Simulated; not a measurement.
# SnH2Cl4O: geometry relaxation (part 1 of 2)

The run: geometry relaxation of SnH2Cl4O. Method and program: RKS B3LYP-D4/def2-SVP.

The input holds or restrains some coordinates. It belongs to a series of runs on one base structure; here: pulled along the bonds that form and break, towards end B.

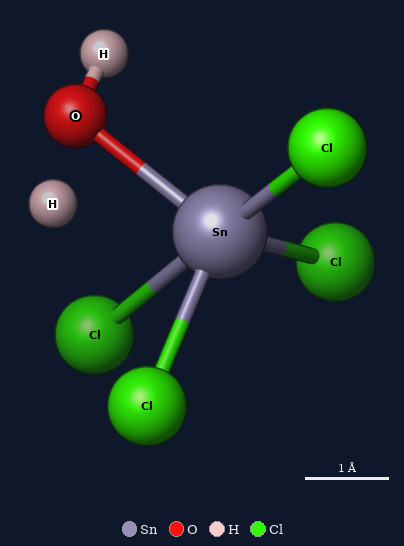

Fig. 1: The starting structure (ball-and-stick view, seen at a tilt). Sticks mark near contacts.

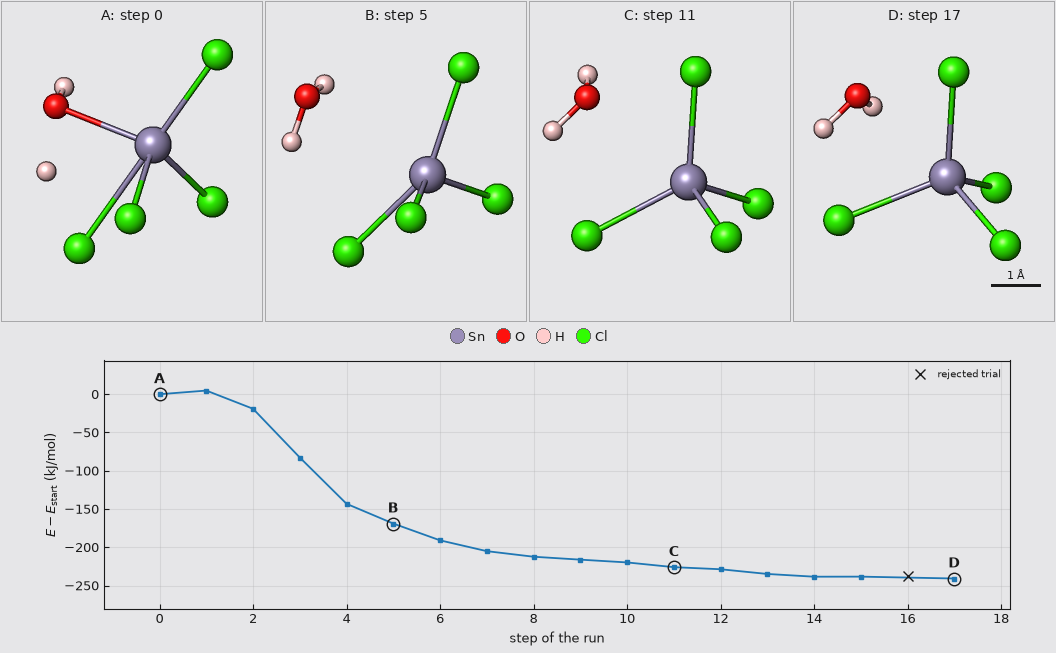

Fig. 2: Frames of the restrained relaxation (ball-and-stick view, seen at a tilt) above the curves, on which the letters mark them (the first geometry is step 0 here and step 1 in the log).

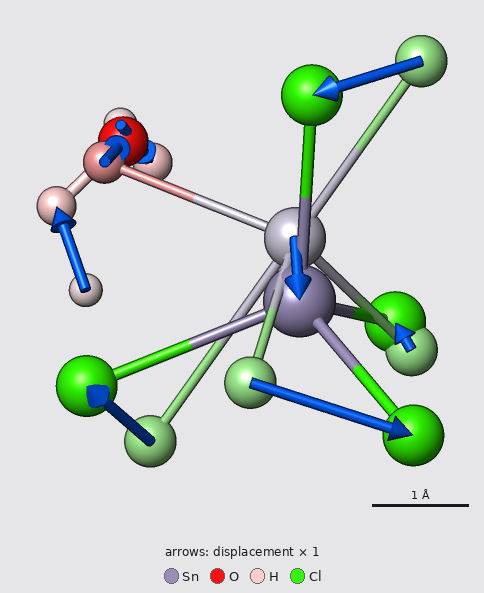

Fig. 3: Start (faint) and end (solid) with the displacements as blue arrows, at true length (ball-and-stick view, seen at a tilt). The two geometries are laid on each other by the best rigid fit. The largest move after the best rigid fit is that of Cl4, 1.79 Å. Largest moves by element: Cl 1.79 Å, H 1.01 Å, O 0.78 Å, Sn 0.75 Å. Distances before and after: Sn1–O2 2.310 → 3.151 Å, O2–H8 1.357 → 0.985 Å, Sn1–Cl7 2.710 → 2.394 Å, Sn1–Cl5 2.408 → 2.328 Å. New bonds form: O2–H8 (1.36 → 0.99 Å). Bonds break: Sn1–O2 (2.31 → 3.15 Å). Among the angles that change: Cl5–Sn1–Cl7 176.6° → 113.5°, Cl4–Sn1–Cl7 67.2° → 104.9°, Cl6–Sn1–Cl7 72.8° → 110.4°. The energy falls by 240.8 kJ/mol in 17 geometry steps. The largest force component goes from 2.7 to 0.64 eV/Å. The line search rejected the trial step at point 16 (counted from 0) and went back. (Atoms are counted from 1 in the order of the input.)

The input that produced these results follows, with the program's output.

The input
```yaml
crystal:
  periodic: [false, false, false]
  atoms:
    - { symbol: Sn, position_ang: [0.0, 0.0, 0.0] }
    - { symbol: O, position_ang: [0.0, 0.0, 2.31] }
    - { symbol: H, position_ang: [-0.9095, -0.2814, 2.6471] }
    - { symbol: Cl, position_ang: [2.2726, 0.0, -0.8025] }
    - { symbol: Cl, position_ang: [-1.1351, 1.9666, -0.8025] }
    - { symbol: Cl, position_ang: [-1.1351, -1.9666, -0.8025] }
    - { symbol: Cl, position_ang: [1.4144, -2.1479, 0.8545] }
    - { symbol: H, position_ang: [0.7344, -1.1152, 2.0705] }
basis:
  gaussian: { orbitals: def2-SVP }
hamiltonian:
  xc: b3lyp
  dispersion: d4
relax:
  f_tol: 0.15
  max_steps: 25
  restrain:
    - { distance: [0, 6], at: 2.41, k: 30.0 }
    - { distance: [7, 1], at: 1.01, k: 30.0 }
    - { distance: [0, 1], at: 3.16, k: 30.0 }
    - { distance: [7, 6], at: 2.57, k: 30.0 }
```

Launched with:
```bash
dft run input.yaml --threads 4 --pin off --max-ram 5120MiB --backend cpu --events-out ev --progress --plain --runs-dir out
```

The program's output
```
The last accepted step is kept in [file] (removed where the run ends without a failure and the disk answers)
Engine: dft, x86_64-unknown-linux-gnu
Functional definition: B3LYP
  parameter a0 = 0.2
  parameter ax = 0.72
  parameter ac = 0.81
  exchange = (1 - a0 - ax)*slater_x + ax*b88_x + a0*exact_x
  correlation = (1 - ac)*vwn_rpa_c + ac*lyp_c
1299 factors; integrals over basis functions are off by at most 2.9e-4 eV
mean field evaluation 1: about -57984.3118 eV, gradient 5.1e1 eV
mean field evaluation 2: about -57960.5767 eV, gradient 1.1e2 eV
mean field evaluation 4: about -57989.7739 eV, gradient 6.6e0 eV
mean field evaluation 8: about -57989.8869 eV, gradient 5.1e-1 eV
mean field evaluation 16: about -57989.8875 eV, gradient 1.8e-4 eV
mean field -57989.88753504 eV, -2131.0890599552 hartree, gradient 3.8e-5 eV, S^2 0.000000; 0 other end points of the search recorded, 0 dependent functions left out
the calculation of the forces begins
reference -57989.88780011 eV, -2131.0890696962 hartree; 50, 50 occupied and 72, 72 virtual orbitals, 1299 factors
relax step   1: F+E_penalty+E_count = -57990.43209431 eV  Δ(F+E_penalty+E_count) = +0.000e0 eV  max|allowed force component| = 2.669e0 eV/Å  E_restraint = 24.46751321 eV  max|allowed force component, restraints' pulls added| = 2.405e1 eV/Å  Δτ_max = 0.0000 Å  (29 SCF iters, accepted)
  distance Sn 0 - Cl 6 = 2.7100 Å
  distance H 7 - O 1 = 1.3566 Å
  distance Sn 0 - O 1 = 2.3100 Å
  distance H 7 - Cl 6 = 1.7342 Å
these checks for a lower state are left out or cut short: starts, cluster_reference, orbital_swaps, neighbouring_geometries, increment
1299 factors; integrals over basis functions are off by at most 5.1e-4 eV
mean field -57989.84441374 eV, -2131.0874752766 hartree, gradient 2.3e-5 eV, S^2 0.000000; 0 other end points of the search recorded, 0 dependent functions left out
[... from here on the field's lines of each further geometry are left out, up to the last ...]
relax step   2: F+E_penalty+E_count = -57990.38253701 eV  Δ(F+E_penalty+E_count) = +4.956e-2 eV  max|allowed force component| = 2.459e0 eV/Å  E_restraint = 9.85282038 eV  max|allowed force component, restraints' pulls added| = 1.545e1 eV/Å  Δτ_max = 0.1999 Å  (37 SCF iters, accepted)
relax step   3: F+E_penalty+E_count = -57990.62914321 eV  Δ(F+E_penalty+E_count) = -2.466e-1 eV  max|allowed force component| = 2.049e0 eV/Å  E_restraint = 2.74926410 eV  max|allowed force component, restraints' pulls added| = 7.764e0 eV/Å  Δτ_max = 0.1948 Å  (33 SCF iters, accepted)
relax step   4: F+E_penalty+E_count = -57991.28931264 eV  Δ(F+E_penalty+E_count) = -6.602e-1 eV  max|allowed force component| = 1.202e0 eV/Å  E_restraint = 0.24932679 eV  max|allowed force component, restraints' pulls added| = 2.387e0 eV/Å  Δτ_max = 0.1949 Å  (30 SCF iters, accepted)
relax step   5: F+E_penalty+E_count = -57991.91631330 eV  Δ(F+E_penalty+E_count) = -6.270e-1 eV  max|allowed force component| = 9.948e-1 eV/Å  E_restraint = 0.02176049 eV  max|allowed force component, restraints' pulls added| = 8.432e-1 eV/Å  Δτ_max = 0.1947 Å  (28 SCF iters, accepted)
relax step   6: F+E_penalty+E_count = -57992.18369438 eV  Δ(F+E_penalty+E_count) = -2.674e-1 eV  max|allowed force component| = 1.061e0 eV/Å  E_restraint = 0.01507563 eV  max|allowed force component, restraints' pulls added| = 6.850e-1 eV/Å  Δτ_max = 0.1998 Å  (27 SCF iters, accepted)
relax step   7: F+E_penalty+E_count = -57992.41114250 eV  Δ(F+E_penalty+E_count) = -2.274e-1 eV  max|allowed force component| = 1.361e0 eV/Å  E_restraint = 0.00646893 eV  max|allowed force component, restraints' pulls added| = 1.035e0 eV/Å  Δτ_max = 0.1966 Å  (27 SCF iters, accepted)
relax step   8: F+E_penalty+E_count = -57992.55755025 eV  Δ(F+E_penalty+E_count) = -1.464e-1 eV  max|allowed force component| = 1.103e0 eV/Å  E_restraint = 0.00735045 eV  max|allowed force component, restraints' pulls added| = 6.399e-1 eV/Å  Δτ_max = 0.1999 Å  (28 SCF iters, accepted)
relax step   9: F+E_penalty+E_count = -57992.63299179 eV  Δ(F+E_penalty+E_count) = -7.544e-2 eV  max|allowed force component| = 8.074e-1 eV/Å  E_restraint = 0.00944179 eV  max|allowed force component, restraints' pulls added| = 2.777e-1 eV/Å  Δτ_max = 0.1999 Å  (28 SCF iters, accepted)
relax step  10: F+E_penalty+E_count = -57992.67258877 eV  Δ(F+E_penalty+E_count) = -3.960e-2 eV  max|allowed force component| = 7.194e-1 eV/Å  E_restraint = 0.01138023 eV  max|allowed force component, restraints' pulls added| = 1.967e-1 eV/Å  Δτ_max = 0.1999 Å  (28 SCF iters, accepted)
relax step  11: F+E_penalty+E_count = -57992.71026683 eV  Δ(F+E_penalty+E_count) = -3.768e-2 eV  max|allowed force component| = 7.351e-1 eV/Å  E_restraint = 0.02436541 eV  max|allowed force component, restraints' pulls added| = 6.396e-1 eV/Å  Δτ_max = 0.1952 Å  (28 SCF iters, accepted)
relax step  12: F+E_penalty+E_count = -57992.77421914 eV  Δ(F+E_penalty+E_count) = -6.395e-2 eV  max|allowed force component| = 6.508e-1 eV/Å  E_restraint = 0.01443008 eV  max|allowed force component, restraints' pulls added| = 4.273e-1 eV/Å  Δτ_max = 0.2000 Å  (28 SCF iters, accepted)
relax step  13: F+E_penalty+E_count = -57992.80261396 eV  Δ(F+E_penalty+E_count) = -2.839e-2 eV  max|allowed force component| = 1.072e0 eV/Å  E_restraint = 0.00502901 eV  max|allowed force component, restraints' pulls added| = 7.324e-1 eV/Å  Δτ_max = 0.1937 Å  (28 SCF iters, accepted)
relax step  14: F+E_penalty+E_count = -57992.86630676 eV  Δ(F+E_penalty+E_count) = -6.369e-2 eV  max|allowed force component| = 7.560e-1 eV/Å  E_restraint = 0.01045078 eV  max|allowed force component, restraints' pulls added| = 2.895e-1 eV/Å  Δτ_max = 0.2000 Å  (28 SCF iters, accepted)
relax step  15: F+E_penalty+E_count = -57992.90347995 eV  Δ(F+E_penalty+E_count) = -3.717e-2 eV  max|allowed force component| = 6.353e-1 eV/Å  E_restraint = 0.01418456 eV  max|allowed force component, restraints' pulls added| = 1.463e-1 eV/Å  Δτ_max = 0.1996 Å  (28 SCF iters, accepted)
relax step  16: F+E_penalty+E_count = -57992.90263930 eV  Δ(F+E_penalty+E_count) = +8.406e-4 eV  max|allowed force component| = 1.129e0 eV/Å  E_restraint = 0.01306394 eV  max|allowed force component, restraints' pulls added| = 8.848e-1 eV/Å  Δτ_max = 0.1949 Å  (27 SCF iters, accepted)
relax step  17: F+E_penalty+E_count = -57992.89676632 eV  Δ(F+E_penalty+E_count) = +5.873e-3 eV  max|allowed force component| = 1.418e0 eV/Å  E_restraint = 0.00777358 eV  max|allowed force component, restraints' pulls added| = 1.197e0 eV/Å  Δτ_max = 0.1975 Å  (27 SCF iters, rejected (line search))
the calculation of the forces begins
reference -57992.39879618 eV, -2131.1813471000 hartree; 50, 50 occupied and 72, 72 virtual orbitals, 1302 factors
relax step  18: F+E_penalty+E_count = -57992.92801044 eV  Δ(F+E_penalty+E_count) = -2.537e-2 eV  max|allowed force component| = 6.356e-1 eV/Å  E_restraint = 0.01444672 eV  max|allowed force component, restraints' pulls added| = 8.960e-2 eV/Å  Δτ_max = 0.0988 Å  (28 SCF iters, accepted)
  distance Sn 0 - Cl 6 = 2.3940 Å
  distance H 7 - O 1 = 0.9852 Å
  distance Sn 0 - O 1 = 3.1506 Å
  distance H 7 - Cl 6 = 2.5716 Å
1302 factors; integrals over basis functions are off by at most 7.1e-4 eV
mean field -57992.39852176 eV, -2131.1813370152 hartree, gradient 2.1e-5 eV, S^2 0.000000; 1 other end points of the search recorded, 0 dependent functions left out
the calculation of the forces begins
reference -57992.39879618 eV, -2131.1813471000 hartree; 50, 50 occupied and 72, 72 virtual orbitals, 1302 factors
Total energy: -57992.92828487 eV, -2131.2008054502 hartree
Atom 0 at     0.588769    -0.263298    -0.390059 Å, force     0.174763    -0.193138     0.592543 eV/Å
Atom 1 at    -0.690459    -0.295094     2.488957 Å, force     0.635587    -0.446405    -0.053857 eV/Å
Atom 2 at    -1.390374    -0.965868     2.451404 Å, force     0.089598     0.059586    -0.018251 eV/Å
Atom 3 at     1.712495    -0.392389    -2.440608 Å, force    -0.004811    -0.006908    -0.001854 eV/Å
Atom 4 at     0.159970     1.991280     0.000192 Å, force     0.005021     0.001009    -0.005415 eV/Å
Atom 5 at    -1.336676    -1.579621    -0.605096 Å, force    -0.000482     0.008372     0.006134 eV/Å
Atom 6 at     2.091667    -1.238921     1.197602 Å, force    -0.265114     0.190807    -0.340077 eV/Å
Atom 7 at     0.106307    -0.800589     2.772209 Å, force    -0.634563     0.386677    -0.179222 eV/Å
Dipole moment:    -0.128170    -0.279120     0.233267 e Å
```

Trajectory as extended XYZ (Å, eV, eV/Å), 18 frames, from step=1 to step=18
```
8
Properties=species:S:1:pos:R:3:forces:R:3 step=1 energy=-57990.43209
Sn    0.0000    0.0000    0.0000    0.8214  -1.0825   0.0304
O     0.0000    0.0000    2.3100   -0.3887  -1.7900  -1.4829
H    -0.9095   -0.2814    2.6471    1.4156   0.3444  -0.5070
Cl    2.2726    0.0000   -0.8025   -0.4814   1.7062  -0.6953
Cl   -1.1351    1.9666   -0.8025    0.3789  -0.7096   0.5389
Cl   -1.1351   -1.9666   -0.8025   -0.6736   1.0486  -0.1775
Cl    1.4144   -2.1479    0.8545   -0.5903  -0.0841   2.6690
H     0.7344   -1.1152    2.0705   -0.4819   0.5670  -0.3755
```

The B3LYP-D4/def2-SVP relaxation behind this (8 atoms in its input) needed 64 s (wall time) on 4 threads of AMD EPYC 7R43 (Zen 3), with a peak memory of 0.4 GiB. The host was shared, so the time is rough. The program was a development build.
